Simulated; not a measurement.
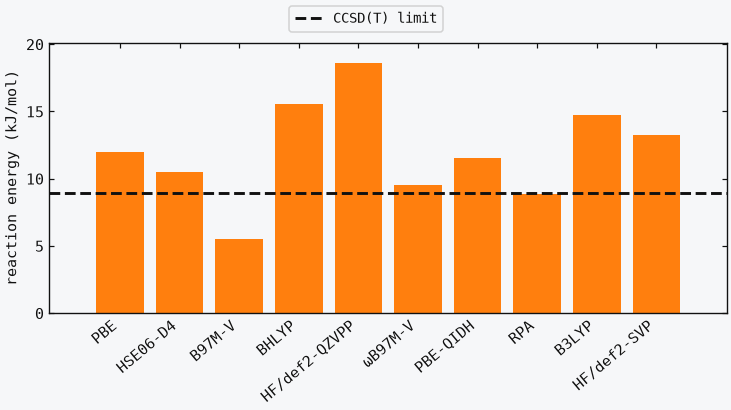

Electronic reaction energy of GeH₄SeO ([OH][GeH2][SeH]) + H₂S₂ (SS) → GeH₄S₂O ([OH][GeH2][S]S) + H₂Se ([SeH2]) (SMILES in brackets) at several levels (functionals in def2-TZVPP unless a basis is named), isolated molecules at PBE0-D4 triple-zeta geometries, minima by their frequencies, no zero-point or thermal terms. The line is frozen-core CCSD(T) at the basis limit (MP2 extrapolated from triple and quadruple zeta, plus CCSD(T) less MP2 in a smaller set). PBE-QIDH and RPA hold a correlation term that converges slowly with the basis, so part of the distance to the limit is basis error. No dispersion term is added to PBE, BHLYP, PBE-QIDH and B3LYP. The distance of HF/def2-SVP to the limit includes basis error.

### What range do the values span, the line included?

From 5.5 kJ/mol (B97M-V) to 18.6 kJ/mol (HF/def2-QZVPP).

### What do zero-point energy and temperature add?

Zero-point change −4.2 kJ/mol; at 298.15 K and 1 bar the CCSD(T) limit plus thermal terms gives an enthalpy of reaction of 6.6 and a free energy of 7.6 kJ/mol (harmonic PBE0-D4 modes, ideal gas).

Note: no scalar relativity up to krypton; outer-core shells are correlated without core-valence functions, which makes the correlated values less sure; one conformer of each flexible molecule.
